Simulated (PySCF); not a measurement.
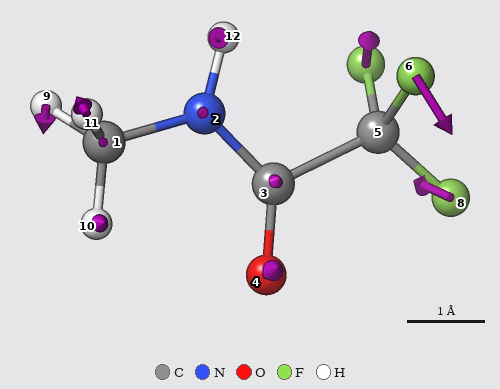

A relaxation of C₃H₄F₃NO. The starting structure is drawn; purple arrows show the displacements, at their true length. The two geometries are superimposed by the best rigid fit.

A ball-and-stick model, seen at a tilt.

The start comes from GFN2-xTB. Its atoms were then displaced at random by about 0.01 Å.

All numbers below come from PBE0-D3(BJ)/def2-TZVP geometry optimisation, gas phase (PySCF 2.14.0, density-fitted response routines). 

Which element moves most?

Answer. Fluorine: up to 0.91 Å, against 0.55 Å for oxygen.

Describe the change and its energy.

Answer. An F atom moves most after the best rigid fit: 0.91 Å. By element the largest moves are F 0.91 Å, O 0.55 Å, H 0.42 Å, C 0.21 Å, N 0.13 Å. Among the contacts that change: C–F 1.355 → 1.328 Å, C–H 1.118 → 1.092 Å, C–C 1.572 → 1.546 Å, C–H 1.069 → 1.088 Å. Among the angles between lasting bonds that change: C–C–F 114.5° → 110.2°, N–C–C 110.8° → 114.4°, N–C–O 130.1° → 126.7°. Among other motions, groups turn about C–C by about 55°. After 21 geometry steps the energy has fallen by 3.38 kcal/mol. Cost: 10 min on 1 thread of Arm Neoverse V2, on a shared host.
